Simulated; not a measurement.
# CH3Li: molecular dynamics

Aim: follow the molecule's vibrations and see whether its bonds hold. The start is relaxed first. Runs: 266 steps of 0.5 fs under a Langevin thermostat at 1500 K; 266 steps of 0.5 fs under a Nosé-Hoover thermostat at 300 K; 266 steps of 1 fs under a Nosé-Hoover thermostat at 1000 K. SMILES of the start: [Li][CH3].

All numbers below are computed with an electronic-structure code (UKS PBE/6-31G*).

## (1) The system as given

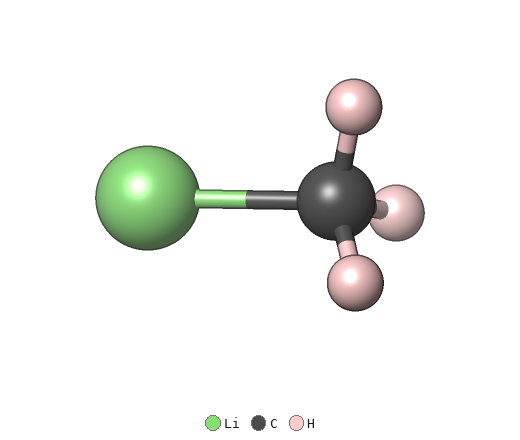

The starting structure, seen from a free direction (lithium green, carbon dark grey, hydrogen pink).

Structure file:

```xyz
5

Li    1.4507    0.8744   -0.7826
C    -0.1539   -0.1026    0.0757
H    -0.0965   -1.1782   -0.1760
H    -0.0393    0.0507    1.1729
H    -1.1111    0.2821   -0.3314
```

## (2) Relaxing the start

input.yaml reads:

```yaml
crystal:
  periodic: [false, false, false]
  atoms:
    - { symbol: Li, position_ang: [1.4507, 0.8744, -0.7826] }
    - { symbol: C, position_ang: [-0.1539, -0.1026, 0.0757] }
    - { symbol: H, position_ang: [-0.0965, -1.1782, -0.176] }
    - { symbol: H, position_ang: [-0.0393, 0.0507, 1.1729] }
    - { symbol: H, position_ang: [-1.1111, 0.2821, -0.3314] }
magnetization:
  spin_polarized: true
basis:
  gaussian: { orbitals: "6-31G*" }
hamiltonian:
  xc: pbe
relax:
  f_tol: 0.02
  max_steps: 40
output:
  orbitals: {}
```

Started as:

```sh
> dft run input.yaml --threads 1 --pin off --max-ram 2048MiB --backend cpu --events-out ev --progress --plain --runs-dir out
```

Log, cut to the lines that bear on the results:

```text
Warning: RAYON_NUM_THREADS=1 ignored (pool sized by the plan → 1); use --threads N
[...]
Functional definition: PBE
[...]
422 factors; their error is unknown
[...]
mean field -1287.09086424 eV, -47.2997168395 hartree, gradient 2.3e-5 eV, S^2 0.000000; 2 other end points of the search recorded, 0 dependent functions left out
[...]
reference -1287.09090922 eV, -47.2997184923 hartree; 6, 6 occupied and 30, 30 virtual orbitals, 422 factors
relax step   1: F+E_penalty+E_count = -1287.09086424 eV  Δ(F+E_penalty+E_count) = +0.000e0 eV  max|allowed force component| = 6.388e-1 eV/Å  Δτ_max = 0.0000 Å  (47 SCF iters, accepted)
[...]
relax step   3: F+E_penalty+E_count = -1287.14789510 eV  Δ(F+E_penalty+E_count) = -4.272e-3 eV  max|allowed force component| = 5.081e-2 eV/Å  Δτ_max = 0.0228 Å  (26 SCF iters, accepted)
[...]
relax step   4: F+E_penalty+E_count = -1287.14802481 eV  Δ(F+E_penalty+E_count) = -1.297e-4 eV  max|allowed force component| = 1.449e-2 eV/Å  Δτ_max = 0.0056 Å  (22 SCF iters, accepted)
422 factors; their error is unknown
mean field -1287.14802481 eV, -47.3018174515 hartree, gradient 1.4e-5 eV, S^2 0.000000; 1 other end points of the search recorded, 0 dependent functions left out
[...]
reference -1287.14807234 eV, -47.3018191980 hartree; 6, 6 occupied and 30, 30 virtual orbitals, 422 factors
Total energy: -1287.14807234 eV, -47.3018191980 hartree
Atom 0 at     1.424629     0.864820    -0.799440 Å, force    -0.004823    -0.003308     0.003230 eV/Å
Atom 1 at    -0.099513    -0.082562     0.053566 Å, force    -0.011869    -0.009948    -0.013564 eV/Å
Atom 2 at    -0.091736    -1.171895    -0.154585 Å, force     0.004583     0.009205     0.000403 eV/Å
Atom 3 at    -0.101358     0.022807     1.157181 Å, force    -0.002380     0.004671     0.000276 eV/Å
Atom 4 at    -1.082123     0.293230    -0.298123 Å, force     0.014488    -0.000621     0.009656 eV/Å
Dipole moment:     0.760097     0.472579    -0.425822 e Å
```

Run time: 5.2 s. Hardware: 1 thread of Arm Neoverse V2, shared host; peak memory 0.11 GiB.

The steps of the relaxation:

```csv
step,energy from step 1 (eV),largest force component (eV/Å)
1,0.0000,0.6388
2,-0.0528,0.2797
3,-0.0570,0.0508
4,-0.0572,0.0145
```

Step 1 is the start.

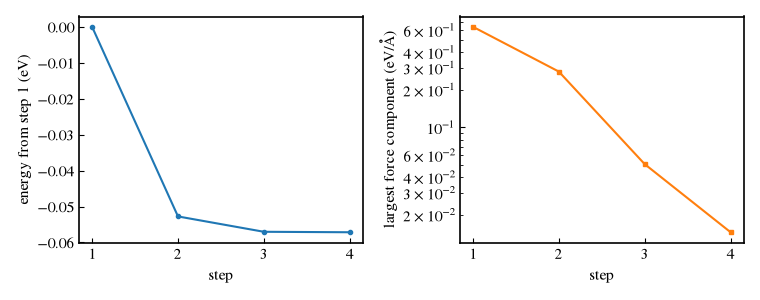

How energy and force went from step to step.

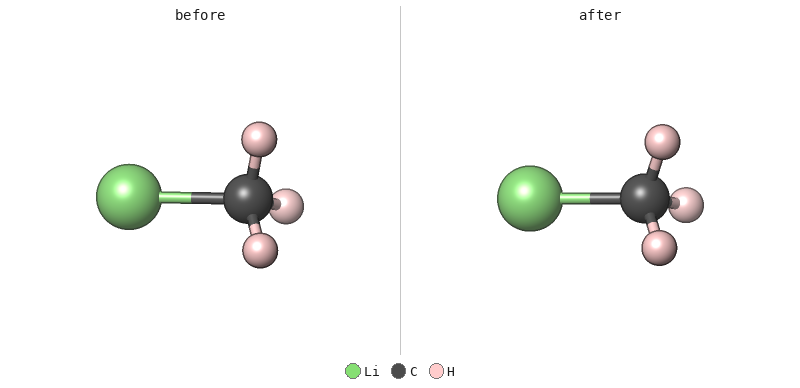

The structure before (left) and after (right), drawn at the same scale.

After: Bond lengths: Li1–C2 1.987 Å, C2–H3 1.109 Å, C2–H4 1.109 Å, C2–H5 1.109 Å. Angles: Li1–C2–H3 112.5°, Li1–C2–H4 112.5°, Li1–C2–H5 112.4°, H3–C2–H4 106.3°, H3–C2–H5 106.2°, H4–C2–H5 106.4°.

## (3) Run 1

266 steps of 0.5 fs under a Langevin thermostat at 1500 K, from the relaxed start.

input.yaml reads:

```yaml
crystal:
  periodic: [false, false, false]
  atoms:
    - { symbol: Li, position_ang: [1.424629, 0.86482, -0.79944] }
    - { symbol: C, position_ang: [-0.099513, -0.082562, 0.053566] }
    - { symbol: H, position_ang: [-0.091736, -1.171895, -0.154585] }
    - { symbol: H, position_ang: [-0.101358, 0.022807, 1.157181] }
    - { symbol: H, position_ang: [-1.082123, 0.29323, -0.298123] }
magnetization:
  spin_polarized: true
basis:
  gaussian: { orbitals: "6-31G*" }
hamiltonian:
  xc: pbe
md:
  timestep: 0.5
  n_steps: 266
  ensemble: nvt_langevin
  temperature: 1500.0
  initial_velocities: maxwell_boltzmann
  seed: 765841
  friction: 0.001
```

Started as:

```sh
> dft run input.yaml --threads 1 --pin off --max-ram 2048MiB --backend cpu --events-out ev --progress --plain --runs-dir out
```

Log, cut to the lines that bear on the results:

```text
Warning: RAYON_NUM_THREADS=1 ignored (pool sized by the plan → 1); use --threads N
[...]
[... 1 set-up line as earlier in the session ...]
[...]
422 factors; their error is unknown
[...]
mean field -1287.14802456 eV, -47.3018174423 hartree, gradient 1.1e-5 eV, S^2 0.000000; 0 other end points of the search recorded, 0 dependent functions left out
[...]
reference -1287.14807217 eV, -47.3018191920 hartree; 6, 6 occupied and 30, 30 virtual orbitals, 422 factors
md step     0: t =     0.00 fs  T =  1200.0 K  F+E_penalty+E_count = -1287.14802456 eV  E_kin = 0.775560 eV  (25 SCF iters)
[...]
md step    32: t =    16.00 fs  T =   736.0 K  F+E_penalty+E_count = -1286.85094292 eV  E_kin = 0.475689 eV  (27 SCF iters)
[...]
md step    64: t =    32.00 fs  T =  1043.8 K  F+E_penalty+E_count = -1286.98328167 eV  E_kin = 0.674603 eV  (27 SCF iters)
[...]
md step    96: t =    48.00 fs  T =   753.0 K  F+E_penalty+E_count = -1286.90097047 eV  E_kin = 0.486652 eV  (27 SCF iters)
[...]
md step   128: t =    64.00 fs  T =   783.8 K  F+E_penalty+E_count = -1286.99341705 eV  E_kin = 0.506573 eV  (27 SCF iters)
md step   129: t =    64.50 fs  T =   781.1 K  F+E_penalty+E_count = -1286.99209476 eV  E_kin = 0.504820 eV  (27 SCF iters)
md step   130: t =    65.00 fs  T =   805.5 K  F+E_penalty+E_count = -1286.99610912 eV  E_kin = 0.520578 eV  (27 SCF iters)
```

## (4) The log goes on: dynamics from the start

The log, continued, cut to the lines that bear on the results:

```text
md step   131: t =    65.50 fs  T =   835.2 K  F+E_penalty+E_count = -1287.00949625 eV  E_kin = 0.539818 eV  (27 SCF iters)
[...]
md step   165: t =    82.50 fs  T =   802.5 K  F+E_penalty+E_count = -1286.89363930 eV  E_kin = 0.518630 eV  (27 SCF iters)
[...]
md step   199: t =    99.50 fs  T =   846.9 K  F+E_penalty+E_count = -1286.83620696 eV  E_kin = 0.547381 eV  (27 SCF iters)
[...]
md step   233: t =   116.50 fs  T =   896.1 K  F+E_penalty+E_count = -1286.78211104 eV  E_kin = 0.579168 eV  (27 SCF iters)
[...]
md step   265: t =   132.50 fs  T =  1028.2 K  F+E_penalty+E_count = -1286.86516980 eV  E_kin = 0.664544 eV  (27 SCF iters)
[...]
md step   266: t =   133.00 fs  T =  1096.9 K  F+E_penalty+E_count = -1286.90417672 eV  E_kin = 0.708949 eV  (50 SCF iters)
Total energy: -1286.90422118 eV, -47.2928578332 hartree
Atom 0 at    -0.495494    -0.171312    -1.779458 Å, force     0.310546     0.197634     0.383109 eV/Å
Atom 1 at     0.606105     0.173471     0.008233 Å, force    -2.112055    -1.647411    -0.582709 eV/Å
Atom 2 at     1.554141     0.604899    -0.189510 Å, force     1.370424     0.366039    -0.096398 eV/Å
Atom 3 at    -0.033754     0.845637     0.618578 Å, force     0.270399    -0.493829     0.156479 eV/Å
Atom 4 at     0.633123    -0.934356     0.327734 Å, force     0.160686     1.577568     0.139519 eV/Å
Dipole moment:    -0.513639    -0.224334    -0.752819 e Å
```

It took 4.1 min on 1 thread of Arm Neoverse V2, shared host; peak memory 0.088 GiB.

## (5) Frames and traces

One step in 11; energies are changes from step 0:

| time (fs) | T (K) | potential energy change (meV/atom) |
| --- | --- | --- |
| 0.0 | 1200 | 0.0 |
| 5.5 | 796 | 51.5 |
| 11.0 | 933 | 36.4 |
| 16.5 | 761 | 58.3 |
| 22.0 | 1025 | 26.8 |
| 27.5 | 1047 | 30.8 |
| 33.0 | 1116 | 20.2 |
| 38.5 | 836 | 47.3 |
| 44.0 | 880 | 35.1 |
| 49.5 | 726 | 51.4 |
| 55.0 | 707 | 53.4 |
| 60.5 | 727 | 38.2 |
| 66.0 | 857 | 23.5 |
| 71.5 | 875 | 31.9 |
| 77.0 | 904 | 40.6 |
| 82.5 | 802 | 50.9 |
| 88.0 | 846 | 50.9 |
| 93.5 | 949 | 47.7 |
| 99.0 | 828 | 65.3 |
| 104.5 | 975 | 40.9 |
| 110.0 | 1072 | 51.8 |
| 115.5 | 886 | 83.1 |
| 121.0 | 914 | 70.6 |
| 126.5 | 933 | 63.1 |
| 132.0 | 992 | 62.0 |
| 133.0 | 1097 | 48.8 |

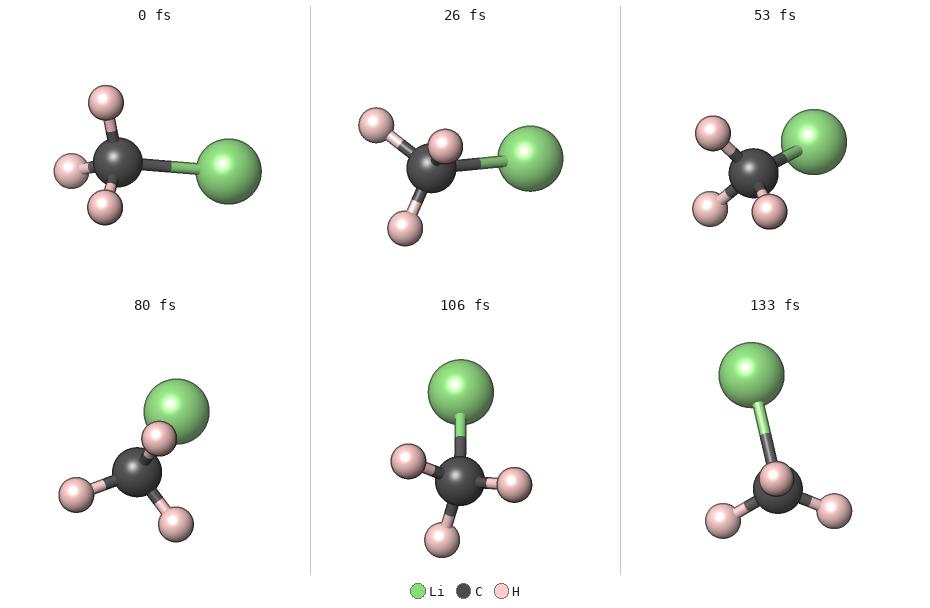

Six frames of the run, seen from a chosen angle. Sticks join atoms within a bonding distance in each frame.

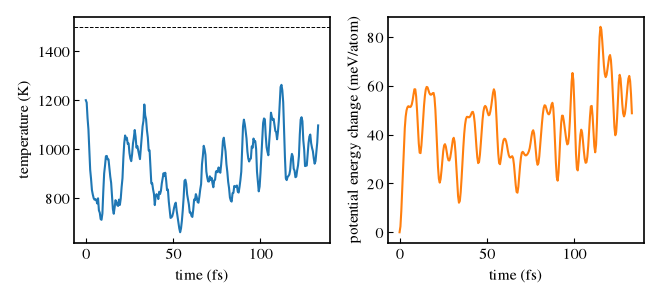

Time series of the run, each on its own scale. The dashed line is the set temperature.

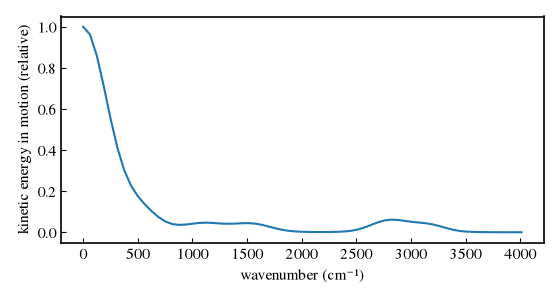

Power spectrum of the mass-weighted velocities; a run of 133 fs resolves no finer than about 500 cm⁻¹.

## (6) Snapshots as a file

Positions (Å) and forces (eV/Å):

```xyz
5
time_fs=16.5 T=761 dE=0.2917
Li    1.451    0.746   -1.073   -0.543   -0.470    0.564
C    -0.101   -0.088    0.166   -0.136    0.500   -0.098
H    -0.686   -0.968   -0.299    0.531    1.222    0.762
H     0.070   -0.232    1.260    0.451   -0.765   -0.412
H    -0.738    0.833    0.303   -0.304   -0.487   -0.815
5
time_fs=33.0 T=1116 dE=0.1011
Li    1.296    0.424   -1.200    0.029    0.132   -0.151
C    -0.043    0.017    0.195    1.086    0.959    0.535
H    -0.923   -0.444   -0.192   -1.109   -0.727   -0.477
H     0.530   -0.741    0.790   -0.488    0.417    0.224
H    -0.386    0.909    0.801    0.483   -0.781   -0.132
5
time_fs=50.0 T=740 dE=0.2512
Li    1.089    0.118   -1.435   -0.054    0.285   -0.073
C     0.047    0.120    0.204   -2.205   -0.177    0.301
H    -1.123   -0.030    0.174    1.562    0.194   -0.470
H     0.376   -0.915    0.437    0.116   -0.252    0.488
H     0.105    0.701    1.153    0.581   -0.050   -0.246
5
time_fs=66.5 T=938 dE=0.0966
Li    0.904   -0.041   -1.677   -0.193    0.089    0.396
C     0.080    0.137    0.229    1.669   -1.601   -0.465
H    -0.876    0.615    0.221   -0.971    0.572    0.247
H    -0.015   -0.940    0.579   -0.125    0.844   -0.142
H     0.823    0.624    0.895   -0.381    0.097   -0.035
5
time_fs=83.0 T=790 dE=0.2602
Li    0.573   -0.106   -1.790   -0.207   -0.140    0.355
C     0.168    0.094    0.160   -0.346    2.145    0.140
H    -0.373    1.159    0.278    1.069   -1.510   -0.284
H    -0.333   -0.453    0.953   -0.700   -0.883    0.015
H     1.155    0.224    0.663    0.185    0.388   -0.226
5
time_fs=100.0 T=903 dE=0.2681
Li    0.202   -0.177   -1.788   -0.010   -0.104   -0.398
C     0.322    0.147    0.144    0.641   -2.965   -0.515
H     0.480    1.168    0.222   -0.070    2.638    0.575
H    -0.637   -0.244    0.574    0.855    0.289    0.290
H     1.306   -0.343    0.477   -1.417    0.142    0.049
5
time_fs=116.5 T=896 dE=0.3659
Li   -0.212   -0.218   -1.831    0.452    0.257    0.519
C     0.514    0.182    0.039   -0.091    1.682    1.341
H     1.050    1.071    0.625   -0.544   -1.191   -1.600
H    -0.471    0.277    0.569   -0.371    0.053   -0.214
H     0.882   -0.670    0.614    0.555   -0.801   -0.046
5
time_fs=133.0 T=1097 dE=0.2438
Li   -0.495   -0.171   -1.780    0.310    0.198    0.383
C     0.606    0.173    0.008   -2.112   -1.647   -0.583
H     1.554    0.605   -0.190    1.370    0.366   -0.096
H    -0.034    0.846    0.619    0.270   -0.494    0.157
H     0.633   -0.934    0.328    0.161    1.578    0.140
```

On run 1: Against a set 1500 K the second half averages 975 K with a spread of 102 K; 45 meV/atom has gone into potential energy, and a thermostat that acts over some 1000 fs has not made it up in 133 fs. The bonds all hold.

## (7) Run 2

266 steps of 0.5 fs under a Nosé-Hoover thermostat at 300 K, starting from the last frame of an earlier run, with new velocities.

input.yaml reads:

```yaml
crystal:
  periodic: [false, false, false]
  atoms:
    - { symbol: Li, position_ang: [-0.495494, -0.171312, -1.779458] }
    - { symbol: C, position_ang: [0.606105, 0.173471, 0.008233] }
    - { symbol: H, position_ang: [1.554141, 0.604899, -0.18951] }
    - { symbol: H, position_ang: [-0.033754, 0.845637, 0.618578] }
    - { symbol: H, position_ang: [0.633123, -0.934356, 0.327734] }
magnetization:
  spin_polarized: true
basis:
  gaussian: { orbitals: "6-31G*" }
hamiltonian:
  xc: pbe
md:
  timestep: 0.5
  n_steps: 266
  ensemble: nvt_nose_hoover
  temperature: 300.0
  initial_velocities: maxwell_boltzmann
  seed: 943896
  nose_hoover: { tau: 1.0, chain_length: 1 }
```

Started as:

```sh
> dft run input.yaml --threads 1 --pin off --max-ram 2048MiB --backend cpu --events-out ev --progress --plain --runs-dir out
```

Log, cut to the lines that bear on the results:

```text
Warning: RAYON_NUM_THREADS=1 ignored (pool sized by the plan → 1); use --threads N
[...]
[... 1 set-up line as earlier in the session ...]
[...]
422 factors; their error is unknown
[...]
mean field -1286.90417810 eV, -47.2928562504 hartree, gradient 2.8e-5 eV, S^2 0.000000; 2 other end points of the search recorded, 0 dependent functions left out
[...]
reference -1286.90422271 eV, -47.2928578895 hartree; 6, 6 occupied and 30, 30 virtual orbitals, 422 factors
md step     0: t =     0.00 fs  T =   300.0 K  F+E_penalty+E_count = -1286.90417810 eV  E_kin = 0.116334 eV  conserved = -1286.78784411 eV  (49 SCF iters)
[...]
md step    20: t =    10.00 fs  T =   288.8 K  F+E_penalty+E_count = -1287.09750910 eV  E_kin = 0.111999 eV  conserved = -1286.78913445 eV  (27 SCF iters)
[...]
md step    40: t =    20.00 fs  T =   326.0 K  F+E_penalty+E_count = -1287.00594635 eV  E_kin = 0.126432 eV  conserved = -1286.78851636 eV  (27 SCF iters)
[...]
md step    60: t =    30.00 fs  T =   252.6 K  F+E_penalty+E_count = -1287.03157417 eV  E_kin = 0.097957 eV  conserved = -1286.78897167 eV  (27 SCF iters)
[...]
md step    79: t =    39.50 fs  T =   349.2 K  F+E_penalty+E_count = -1287.05477069 eV  E_kin = 0.135397 eV  conserved = -1286.78883019 eV  (27 SCF iters)
md step    80: t =    40.00 fs  T =   302.7 K  F+E_penalty+E_count = -1287.06069046 eV  E_kin = 0.117387 eV  conserved = -1286.78890842 eV  (27 SCF iters)
```

## (8) The log goes on: dynamics from the last frame of an earlier run

The log, continued, cut to the lines that bear on the results:

```text
md step    81: t =    40.50 fs  T =   260.8 K  F+E_penalty+E_count = -1287.06567224 eV  E_kin = 0.101120 eV  conserved = -1286.78901489 eV  (27 SCF iters)
[...]
md step   106: t =    53.00 fs  T =   257.2 K  F+E_penalty+E_count = -1286.99759013 eV  E_kin = 0.099744 eV  conserved = -1286.78886544 eV  (27 SCF iters)
[...]
md step   131: t =    65.50 fs  T =   274.9 K  F+E_penalty+E_count = -1287.04414436 eV  E_kin = 0.106620 eV  conserved = -1286.78914078 eV  (28 SCF iters)
[...]
md step   156: t =    78.00 fs  T =   241.0 K  F+E_penalty+E_count = -1287.00835047 eV  E_kin = 0.093472 eV  conserved = -1286.78890326 eV  (26 SCF iters)
[...]
md step   181: t =    90.50 fs  T =   276.5 K  F+E_penalty+E_count = -1287.11714526 eV  E_kin = 0.107211 eV  conserved = -1286.78910860 eV  (26 SCF iters)
md step   182: t =    91.00 fs  T =   263.2 K  F+E_penalty+E_count = -1287.12569756 eV  E_kin = 0.102069 eV  conserved = -1286.78923360 eV  (27 SCF iters)
```

## (9) The log goes on: dynamics from the last frame of an earlier run

The log, continued, cut to the lines that bear on the results:

```text
md step   183: t =    91.50 fs  T =   259.1 K  F+E_penalty+E_count = -1287.13120780 eV  E_kin = 0.100478 eV  conserved = -1286.78931321 eV  (27 SCF iters)
[...]
md step   204: t =   102.00 fs  T =   407.7 K  F+E_penalty+E_count = -1286.90593708 eV  E_kin = 0.158104 eV  conserved = -1286.78806240 eV  (27 SCF iters)
[...]
md step   225: t =   112.50 fs  T =   349.7 K  F+E_penalty+E_count = -1287.00358039 eV  E_kin = 0.135612 eV  conserved = -1286.78909797 eV  (27 SCF iters)
[...]
md step   246: t =   123.00 fs  T =   231.3 K  F+E_penalty+E_count = -1287.05150719 eV  E_kin = 0.089697 eV  conserved = -1286.78876003 eV  (28 SCF iters)
[...]
md step   265: t =   132.50 fs  T =   300.8 K  F+E_penalty+E_count = -1287.06384906 eV  E_kin = 0.116631 eV  conserved = -1286.78876545 eV  (28 SCF iters)
[...]
md step   266: t =   133.00 fs  T =   354.6 K  F+E_penalty+E_count = -1287.04939039 eV  E_kin = 0.137487 eV  conserved = -1286.78863365 eV  (26 SCF iters)
Total energy: -1287.04944328 eV, -47.2981946471 hartree
Atom 0 at    -0.419040    -0.129588    -1.680926 Å, force    -0.324804    -0.094159    -0.524677 eV/Å
Atom 1 at     0.562087     0.150712    -0.056300 Å, force    -1.456779    -0.724480     1.083309 eV/Å
Atom 2 at     1.541798     0.546359    -0.264727 Å, force     0.803727     0.576794     0.207171 eV/Å
Atom 3 at    -0.067185     0.796108     0.643631 Å, force     0.902840    -0.311687    -0.539811 eV/Å
Atom 4 at     0.677018    -0.842364     0.468464 Å, force     0.075016     0.553533    -0.225992 eV/Å
Dipole moment:    -0.489899    -0.143788    -0.807805 e Å
```

Run time: 4 min. Hardware: 1 thread of Arm Neoverse V2, shared host; peak memory 0.094 GiB.

## (10) The trajectory

One step in 20; energies are changes from step 0:

```csv
time (fs),T (K),potential energy change (meV/atom),conserved energy change (meV/atom)
0.0,300,0.0,0.00
10.0,289,-38.7,-0.26
20.0,326,-20.4,-0.13
30.0,253,-25.5,-0.23
40.0,303,-31.3,-0.21
50.0,268,1.8,0.01
60.0,341,-39.7,-0.31
70.0,276,-15.5,-0.05
80.0,284,-19.6,-0.25
90.0,298,-40.5,-0.22
100.0,251,-12.2,-0.09
110.0,248,-10.6,-0.18
120.0,333,-16.6,-0.13
130.0,292,-42.7,-0.27
133.0,355,-29.0,-0.16
```

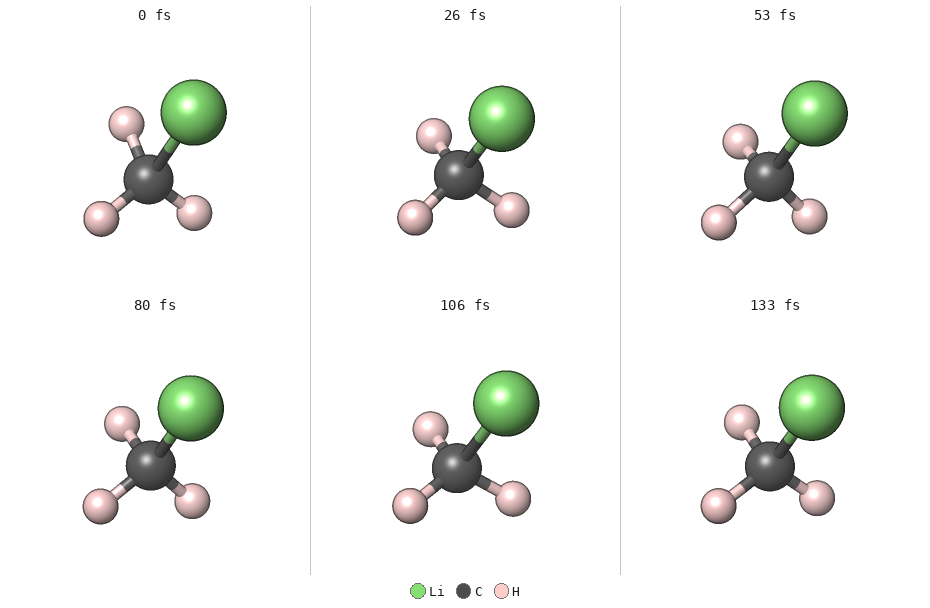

The system at six times, viewed from a free direction. Sticks join atoms within a bonding distance in each frame.

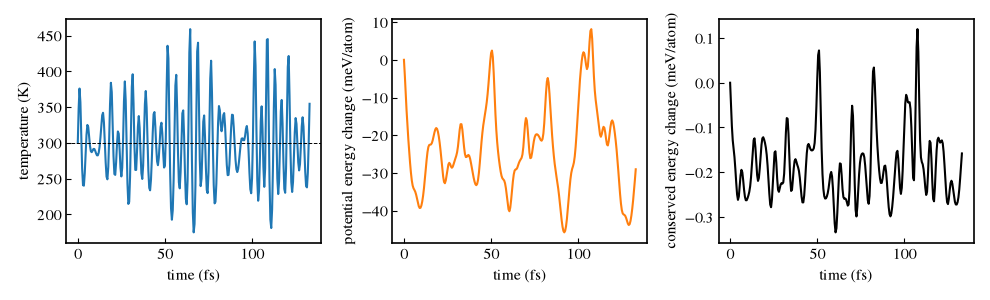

Time series of the run, each on its own scale. The dashed line is the set temperature.

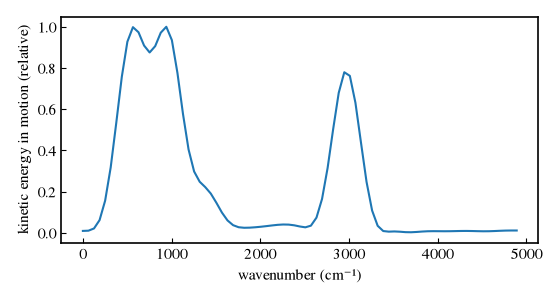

Power spectrum of the mass-weighted velocities; a run of 133 fs resolves no finer than about 500 cm⁻¹.

Maxima of the velocity power spectrum (cm⁻¹, relative height; resolution about 500 cm⁻¹): 560 (100), 940 (100), 2950 (78).

(Part 1 of 2 ends here.)
